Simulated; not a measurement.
CH8AlGaSi: several calculations on one system

**1. Relaxation**

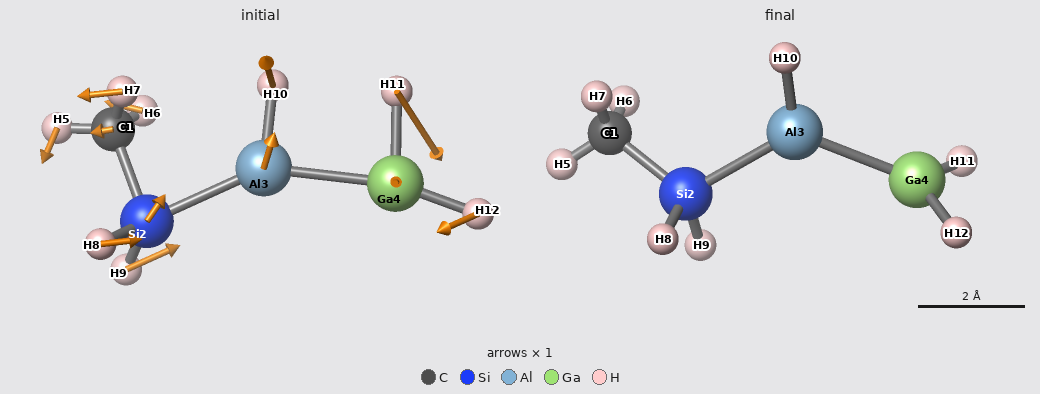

The structure of CH₈AlGaSi before (left) and after (right) a relaxation, at one scale. The orange arrows give the displacements, at their true length.

Style: ball-and-stick. Shown face on.

The run was meant to prepare an end point of a later path (torsion) calculation, from a guessed geometry; whether the relaxed structure still is that end point isn't judged here.

The calculation used RKS PBE/def2-SVP. Set-up: no spin polarisation; force threshold 0.015 eV/Å; at most 40 steps.

**Summarise the run.**

Over 20 accepted moves (21 points after the start) the energy falls by 120.1 kJ/mol. The largest force component goes from 1.2 to 0.0088 eV/Å. The line search rejected the trial step at point 15 of the run, counted from 0. The atom that moves furthest after the best rigid fit is H11 (2.10 Å). By element the largest moves are H 2.10 Å, Al 0.81 Å, Si 0.64 Å, C 0.46 Å, Ga 0.24 Å. Among the contacts that change: Ga4–H11 1.744 → 1.596 Å, Ga4–H12 1.670 → 1.594 Å, Si2–Al3 2.439 → 2.478 Å, Al3–H10 1.581 → 1.616 Å. Bond angles that change, for instance: Al3–Ga4–H12 166.4° → 123.8°, Al3–Ga4–H11 83.9° → 122.5°, Ga4–Al3–H10 90.8° → 119.7°.

**2. Relaxation**

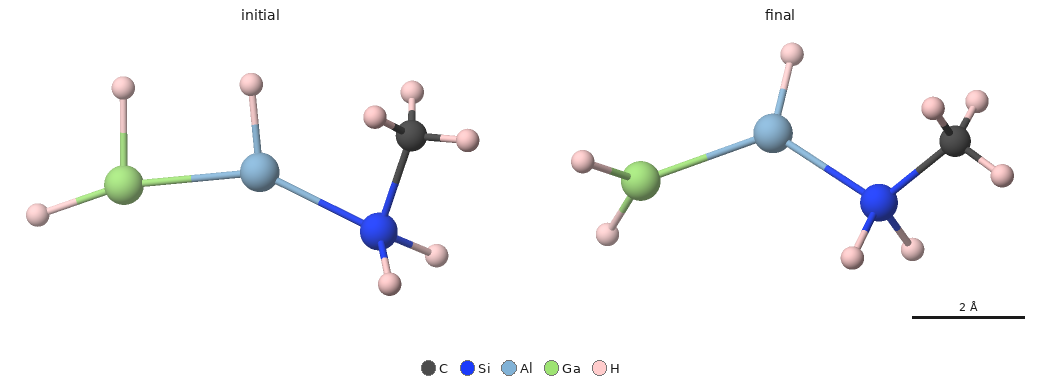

The structure of CH8AlGaSi before (left) and after (right) a relaxation, at one scale.

The picture is a ball-and-stick view, seen at a tilt.

The run was meant to prepare an end point of a later path (torsion) calculation, from a guessed geometry; whether the relaxed structure still is that end point isn't judged here.

Theory: RKS PBE/def2-SVP.

Input
```yaml
crystal:
  periodic: [false, false, false]
  atoms:
    - { symbol: C, position_ang: [0.18061, 2.11689, -0.01154] }
    - { symbol: Si, position_ang: [-1.33622, 1.03886, 0.48404] }
    - { symbol: Al, position_ang: [-1.26284, 2.14461, 2.65714] }
    - { symbol: Ga, position_ang: [-1.98527, 2.21709, 5.06764] }
    - { symbol: H, position_ang: [-0.01533, 3.18264, 0.00258] }
    - { symbol: H, position_ang: [0.51141, 1.84824, -1.01624] }
    - { symbol: H, position_ang: [1.01309, 1.91898, 0.6646] }
    - { symbol: H, position_ang: [-2.34956, 1.25755, -0.58] }
    - { symbol: H, position_ang: [-0.91428, -0.36904, 0.25761] }
    - { symbol: H, position_ang: [-0.30814, 3.38403, 2.8841] }
    - { symbol: H, position_ang: [-0.8881, 3.56947, 5.1633] }
    - { symbol: H, position_ang: [-2.62025, 1.9103, 6.5812] }
basis:
  gaussian: { orbitals: def2-SVP }
hamiltonian:
  xc: pbe
relax:
  f_tol: 0.015
  max_steps: 40
```

Run as
```bash
dft run input.yaml --threads 2 --pin off --max-ram 3072MiB --backend cpu --events-out ev --progress --plain --runs-dir out
```

Q: Summarise the run.

A: The energy falls by 28.8 kcal/mol in 20 accepted moves (21 points after the start). The largest force component goes from 1.2 to 0.0076 eV/Å. The line search rejected the trial step at point 15 of the run, counted from 0. The atom that moves furthest after the best rigid fit is H11 (2.10 Å). Largest moves by element: H 2.10 Å, Al 0.81 Å, Si 0.63 Å, C 0.47 Å, Ga 0.24 Å. Near-neighbour distances that change, for instance: Ga4–H11 1.744 → 1.596 Å, Ga4–H12 1.670 → 1.594 Å, Si2–Al3 2.439 → 2.479 Å, Al3–H10 1.581 → 1.615 Å. Among the angles between lasting bonds that change: Al3–Ga4–H12 166.4° → 123.8°, Al3–Ga4–H11 83.9° → 122.5°, Ga4–Al3–H10 90.8° → 119.6°. The run took 3.6 min on 2 threads of Intel(R) Xeon(R) Processor @ 2.50GHz (Skylake/Cascade Lake) (shared host), peak memory 0.18 GiB.

**3. Path**

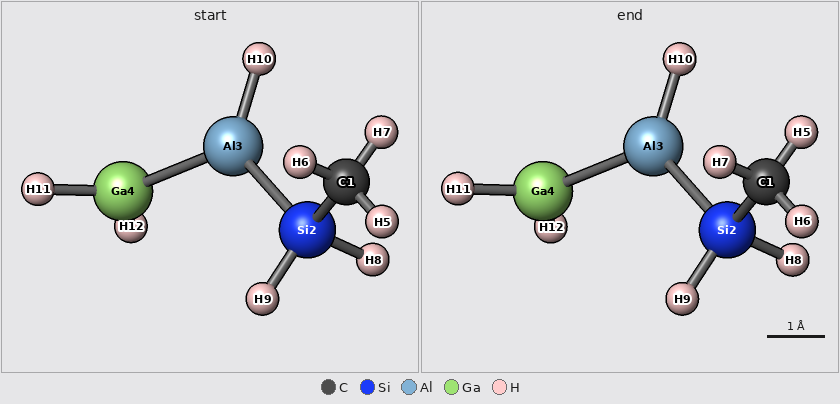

The two relaxed end points of a path for CH₈AlGaSi. A ball-and-stick model, seen from a free direction.

All numbers below come from an electronic-structure code, RKS PBE/def2-SVP.

The input:
```yaml
crystal:
  periodic: [false, false, false]
  atoms:
    - { symbol: C, position_ang: [-0.032463, 2.543336, -0.082553] }
    - { symbol: Si, position_ang: [-0.803515, 0.822085, 0.19229] }
    - { symbol: Al, position_ang: [0.832254, -1.028858, 0.393809] }
    - { symbol: Ga, position_ang: [0.376468, -3.373452, -0.396414] }
    - { symbol: H, position_ang: [-0.817072, 3.326928, -0.09609] }
    - { symbol: H, position_ang: [0.510613, 2.582244, -1.048074] }
    - { symbol: H, position_ang: [0.68678, 2.783391, 0.725927] }
    - { symbol: H, position_ang: [-1.595175, 0.836339, 1.485839] }
    - { symbol: H, position_ang: [-1.816058, 0.546478, -0.896935] }
    - { symbol: H, position_ang: [2.246307, -0.681423, 1.093513] }
    - { symbol: H, position_ang: [0.745666, -3.869862, -1.867544] }
    - { symbol: H, position_ang: [-0.333804, -4.487195, 0.496232] }
basis:
  gaussian: { orbitals: def2-SVP }
hamiltonian:
  xc: pbe
neb:
  order_check: false
  images: 7
  f_tol: 0.03
  max_iterations: 29
  initial_path: idpp
  final_atoms:
    - { symbol: C, position_ang: [-0.01640114, 2.54270286, -0.09526036] }
    - { symbol: Si, position_ang: [-0.82032855, 0.82451403, 0.08975062] }
    - { symbol: Al, position_ang: [0.77377723, -1.02910559, 0.49832525] }
    - { symbol: Ga, position_ang: [0.41699176, -3.37522458, -0.33704786] }
    - { symbol: H, position_ang: [0.59945206, 2.78432593, 0.79406029] }
    - { symbol: H, position_ang: [-0.79143863, 3.32793996, -0.2073765] }
    - { symbol: H, position_ang: [0.64052419, 2.57654309, -0.98748441] }
    - { symbol: H, position_ang: [-1.76465353, 0.8463426, 1.27634287] }
    - { symbol: H, position_ang: [-1.69211038, 0.54639419, -1.11448784] }
    - { symbol: H, position_ang: [2.08910782, -0.6825216, 1.36971597] }
    - { symbol: H, position_ang: [0.96782069, -3.87695126, -1.74845376] }
    - { symbol: H, position_ang: [-0.40274051, -4.48494863, 0.46191575] }
```

Launched with:
```bash
dft run input.yaml --threads 2 --pin off --max-ram 3072MiB --backend cpu --events-out ev --progress --plain --runs-dir out
```

**Predict the minimum-energy path and its barrier.**

The barrier is about 0.064 eV in both directions, with image 4 at the top; the ends have the same energy. The motion is a rotation about the C1–Si2 bond by about 120°. No bond forms or breaks between the ends. The band converged in 3 iterations, with a climbing image at the top.

Energies of the converged images:

| image | path (Å) | E (eV) |
| --- | --- | --- |
| 0 | 0.00 | 0.000 |
| 1 | 0.44 | 0.009 |
| 2 | 0.88 | 0.031 |
| 3 | 1.33 | 0.055 |
| 4 | 1.77 | 0.064 |
| 5 | 2.22 | 0.054 |
| 6 | 2.66 | 0.030 |
| 7 | 3.11 | 0.008 |
| 8 | 3.56 | 0.000 |

The geometry at the top of the path:

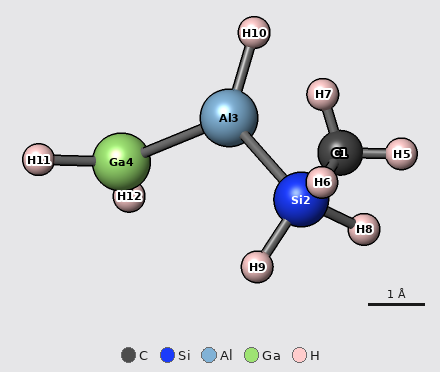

The run took 3.3 min on 2 threads of Intel(R) Xeon(R) Processor @ 2.50GHz (Skylake/Cascade Lake), on a shared host, peak memory 0.18 GiB.
